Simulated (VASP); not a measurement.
The VASP input:

INCAR:
```
AEXX = 0.250000
ENCUT = 520.000000
HFSCREEN = 0.207900
SIGMA = 0.020000
EDIFF = 1.00e-07
ALGO = Normal
GGA = PE
PREC = Accurate
PRECFOCK = Fast
IBRION = -1
ISIF = 2
ISMEAR = -1
ISTART = 1
NBANDS = 16
NELM = 120
NSW = 0
LASPH = .TRUE.
LCHARG = .FALSE.
LHFCALC = .TRUE.
LWAVE = .FALSE.
LREAL = .FALSE.
```

KPOINTS:
```
KPOINTS created by Atomic Simulation Environment
0
Gamma
6 6 6
0 0 0
```

POSCAR:
```
Ag F
 1.0000000000000000
     0.0000000000000000    2.6741814788030553    2.6741814788030553
     2.6741814788030553    0.0000000000000000    2.6741814788030553
     2.6741814788030553    2.6741814788030553    0.0000000000000000
 Ag  F
   1   1
Cartesian
  0.0000000000000000 -0.0000000000000000  0.0000000000000000
  1.3370907394015277  1.3370907394015277  1.3370907394015277
```

Run as:
```bash
mpirun -np 1 vasp_std
```

System: AgF, space group F-43m, 2 atoms in the cell, zincblende type.

VASP 6.6.1; DFT, HSE06, plane waves, PAW, 6×6×6 k mesh, Fermi-Dirac smearing of 0.02 eV.

Predict the main features of the density of states.

There is a gap; over the k points computed it is 1.85 eV (direct among those points). The upper group of valence states starts about 1.8 eV under the valence-band top, with a gap beneath it; it holds about 10 electrons a cell.

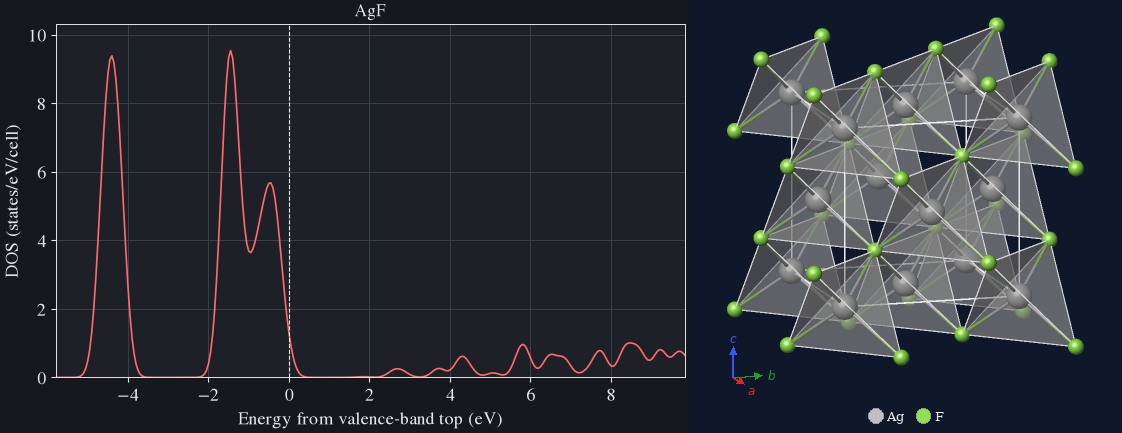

Density of states, beside the structure. Energies are counted from the top of the valence band. The curve is built from the levels of the k mesh with Gaussians 0.4 eV wide, which also blur the band edges.

Time and hardware: the HSE06 single point behind this (2 atoms in its input) needed 12 min (wall time) on one MPI rank of Intel Xeon 6975P-C. The host was shared with other jobs, which can slow a run.
